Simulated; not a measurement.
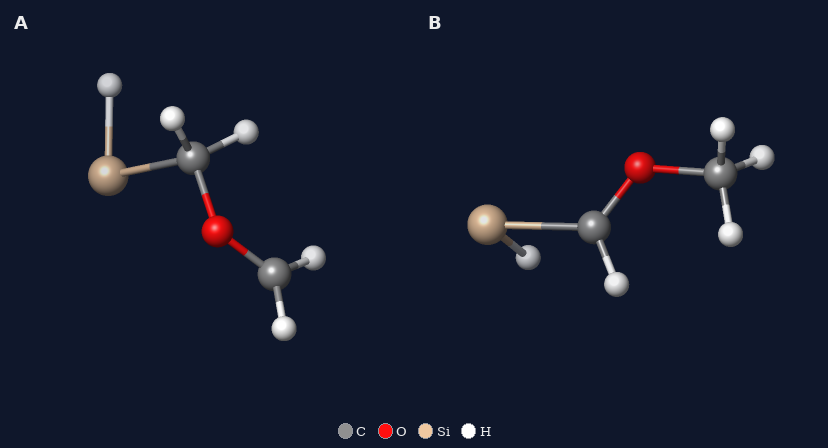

2 stationary structures of one formula. State: charge +1, singlet. Geometries: PBE0-D4/def2-TZVP. Electronic energies: PBE-D4/def2-TZVPP, without zero-point energy. No frequency run is at hand to confirm each as a minimum. Each is one conformer, not always the lowest.

**Which is lowest in energy, and by how much?**

B is lowest; A lies 0.454 eV above it.

Cost: of two timed runs behind this (PBE-D4/def2-TZVPP; inputs of 9 atoms), the shorter needed 2.5 s of wall time and the longer 3.1 s, on 2 threads of Arm Neoverse V2. The hosts were shared, and the program was a development build.
